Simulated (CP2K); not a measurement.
# CH5FOSn (SMILES FC[O][SnH3]) at PM6

Aim: the vertical singlet–triplet gap of CH5FOSn at PM6, from 2 runs. 

Program for the calculation: CP2K 2026.2.

5 further runs of the same task are left out: 5 set aside as unsound or not needed.

### 1 The structure to begin with

CH5FOSn: 9 atoms, total charge 0, spin state singlet. As SMILES, `FC[O][SnH3]`. The coordinates come from a PBE0-D4/def2-TZVP relaxation. This is one conformer, not always the lowest.

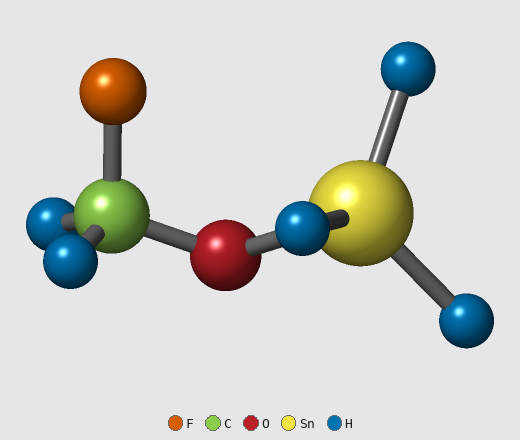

The structure, seen from a chosen angle (fluorine orange, carbon green, oxygen red, tin yellow, hydrogen blue).

### 2 The energy at PM6

run.inp reads:

```
&GLOBAL
    PROJECT run
    RUN_TYPE ENERGY
    PRINT_LEVEL MEDIUM
&END GLOBAL

&FORCE_EVAL
    METHOD QS
    &DFT
        ! Quickstep
        &QS
            METHOD PM6
            EPS_DEFAULT 1.0E-10
            &SE
                &COULOMB
                    CUTOFF [angstrom] 50
                    RC_RANGE [angstrom] 0
                &END COULOMB
                &EXCHANGE
                    CUTOFF [angstrom] 50
                    RC_RANGE [angstrom] 0
                &END EXCHANGE
            &END SE
        &END QS
        &POISSON
            PERIODIC NONE
            POISSON_SOLVER ANALYTIC
        &END POISSON
        &SCF
            SCF_GUESS ATOMIC
            EPS_SCF 1.0E-06
            MAX_SCF 150
            ADDED_MOS 8
            &DIAGONALIZATION
                ALGORITHM STANDARD
            &END DIAGONALIZATION
            &MIXING
                METHOD DIRECT_P_MIXING
                ALPHA 0.4
            &END MIXING
        &END SCF
        ! extra output
        &PRINT
            &MOMENTS
                PERIODIC F
                REFERENCE COM
                MAX_MOMENT 1
            &END MOMENTS
            &MO ON
                ENERGIES T
                OCCUPATION_NUMBERS T
                NDIGITS 6
                &EACH
                    QS_SCF 0
                &END EACH
                ADD_LAST NUMERIC
            &END MO
            &HIRSHFELD OFF
            &END HIRSHFELD
        &END PRINT
    &END DFT
    ! structure
    &SUBSYS
        ! box in angstrom
        &CELL
            ABC 16.3 16.1 14.8
            PERIODIC NONE
        &END CELL
        &COORD
            F     -0.596800     1.754200     0.031500
            C     -1.291500     0.566100     0.277800
            O     -0.736000    -0.463400    -0.405000
            Sn     1.239300    -0.701500    -0.319700
            H     -1.258800     0.434000     1.369300
            H     -2.319100     0.724600    -0.066100
            H      1.690100    -0.390300     1.294800
            H      1.407800    -2.333100    -0.765300
            H      1.953500     0.363100    -1.434400
        &END COORD
        &TOPOLOGY
            &CENTER_COORDINATES
            &END CENTER_COORDINATES
        &END TOPOLOGY
    &END SUBSYS
&END FORCE_EVAL
```

Run with:

```
OMP_NUM_THREADS=1 cp2k.psmp -i run.inp -o run.out
```

The program printed (excerpt; [...] marks lines left out):

```text
CP2K| version string:                                       CP2K version 2026.2
[...]
 GLOBAL| Method name                                                        CP2K
[...]
 GLOBAL| Run type                                                         ENERGY
[...]
                             - Atoms:                                          9
[...]
                             - Spherical basis functions:                     21
[...]
 Number of electrons:                                                         26
[...]
     1 P_Mix/Diag. 0.40E+00    0.0     0.77569093       -32.5596306410 -3.26E+01
[...]
    19 DIIS/Diag.  0.33E-06    0.0     0.00000035       -37.7081768762 -4.97E-12
  *** SCF run converged in    19 steps ***
  Core-core repulsion energy [eV]:                           1616.83359301498581
  Core Hamiltonian energy [eV]:                             -1695.77580583642157
  Two-electron integral energy [eV]:                        -1894.29892537470027
  Electronic energy [eV]:                                   -2642.92526852377159
  Total energy [eV]:                                        -1026.09167550878601
  Atomic reference energy [eV]:                              1023.30061700867191
  Heat of formation [kcal/mol]:                               -64.36334314300707
[...]
 SE_DIPOLE| Moment [Debye]         -2.05276664       1.12263766      -1.11615013
 SE_DIPOLE| Derivative [a.u.]       0.00000000       0.00000000       0.00000000
 ENERGY| Total FORCE_EVAL ( QS ) energy [hartree]            -37.708176876184858
[...]
```

Run time: 0.22 s. Hardware: 1 thread of Arm Neoverse V2, shared host.

### 3 The triplet, same level

molecule.inp reads:

```
&GLOBAL
    PROJECT_NAME molecule
    RUN_TYPE ENERGY
    PRINT_LEVEL MEDIUM
&END GLOBAL

&FORCE_EVAL
    METHOD QS
    &DFT
        MULTIPLICITY 3
        SPIN_POLARIZED T
        &QS
            METHOD PM6
            EPS_DEFAULT 1.0E-10
            &SE
                &COULOMB
                    CUTOFF [angstrom] 50
                    RC_RANGE [angstrom] 0
                &END COULOMB
                &EXCHANGE
                    CUTOFF [angstrom] 50
                    RC_RANGE [angstrom] 0
                &END EXCHANGE
            &END SE
        &END QS
        &POISSON
            PERIODIC NONE
            POISSON_SOLVER ANALYTIC
        &END POISSON
        &SCF
            SCF_GUESS ATOMIC
            EPS_SCF 1.0E-06
            MAX_SCF 150
            ADDED_MOS 8
            &DIAGONALIZATION
                ALGORITHM STANDARD
            &END DIAGONALIZATION
            &MIXING
                METHOD DIRECT_P_MIXING
                ALPHA 0.4
            &END MIXING
        &END SCF
        &PRINT
            &MOMENTS
                PERIODIC F
                REFERENCE COM
                MAX_MOMENT 1
            &END MOMENTS
            &MO ON
                ENERGIES T
                OCCUPATION_NUMBERS T
                NDIGITS 6
                &EACH
                    QS_SCF 0
                &END EACH
                ADD_LAST NUMERIC
            &END MO
            &HIRSHFELD OFF
            &END HIRSHFELD
        &END PRINT
    &END DFT
    &SUBSYS
        &CELL
            ABC 16.3 16.1 14.8
            PERIODIC NONE
        &END CELL
        &COORD
            F     -0.596800     1.754200     0.031500
            C     -1.291500     0.566100     0.277800
            O     -0.736000    -0.463400    -0.405000
            Sn     1.239300    -0.701500    -0.319700
            H     -1.258800     0.434000     1.369300
            H     -2.319100     0.724600    -0.066100
            H      1.690100    -0.390300     1.294800
            H      1.407800    -2.333100    -0.765300
            H      1.953500     0.363100    -1.434400
        &END COORD
        &TOPOLOGY
            &CENTER_COORDINATES
            &END CENTER_COORDINATES
        &END TOPOLOGY
    &END SUBSYS
&END FORCE_EVAL
```

Run with:

```
OMP_NUM_THREADS=1 cp2k.psmp -i molecule.inp > molecule.out 2>&1
```

The program printed (excerpt; [...] marks lines left out):

```text
CP2K| version string:                                       CP2K version 2026.2
[...]
 GLOBAL| Method name                                                        CP2K
[...]
 GLOBAL| Run type                                                         ENERGY
[...]
 *** WARNING in qs_environment.F:2210 :: More added MOs requested than     ***
 *** available. The full set of unoccupied MOs will be used. Use           ***
 *** 'ADDED_MOS -1' to always use all available MOs and to get rid of this ***
[...]
                             - Atoms:                                          9
[...]
                             - Spherical basis functions:                     21
[...]
 Number of electrons:                                                         14
[...]
     1 P_Mix/Diag. 0.40E+00    0.0     0.40922584       -32.5596306410 -3.26E+01
[...]
    31 DIIS/Diag.  0.13E-06    0.0     0.00000043       -37.5747660503 -2.05E-12
  *** SCF run converged in    31 steps ***
  Core-core repulsion energy [eV]:                           1616.83359301498581
  Core Hamiltonian energy [eV]:                             -1667.08123828903558
  Two-electron integral energy [eV]:                        -1944.42747408416403
  Electronic energy [eV]:                                   -2639.29497533111771
  Total energy [eV]:                                        -1022.46138231613190
  Atomic reference energy [eV]:                              1023.30061700867191
  Heat of formation [kcal/mol]:                                19.35321330285915
[...]
 SE_DIPOLE| Moment [Debye]          0.73615620       0.67898116      -1.04357826
 SE_DIPOLE| Derivative [a.u.]       0.00000000       0.00000000       0.00000000
 ENERGY| Total FORCE_EVAL ( QS ) energy [hartree]            -37.574766050341118
[...]
```

Wall time 0.26 s (1 thread of Arm Neoverse V2, shared host).

### 4 Summary of results

Level: PM6.

| quantity | value |
| --- | --- |
| singlet: total energy | -37.70818 Eh |
| singlet: dipole moment | 2.59 D |
| singlet: HOMO energy | -10.30 eV |
| singlet: LUMO energy | 0.94 eV |
| singlet: HOMO–LUMO gap | 11.24 eV |
| singlet: heat of formation | -64.4 kcal/mol |
| triplet: total energy | -37.57477 Eh |
| triplet: dipole moment | 1.45 D |
| triplet: HOMO energy (highest over α and β) | -6.49 eV |
| triplet: LUMO energy (lowest over α and β) | -2.27 eV |
| triplet: heat of formation | 19.4 kcal/mol |
| vertical energy of the triplet above the singlet | 3.630 eV |

**Reading.** At this shape the triplet lies 3.63 eV (84 kcal/mol) above the singlet.
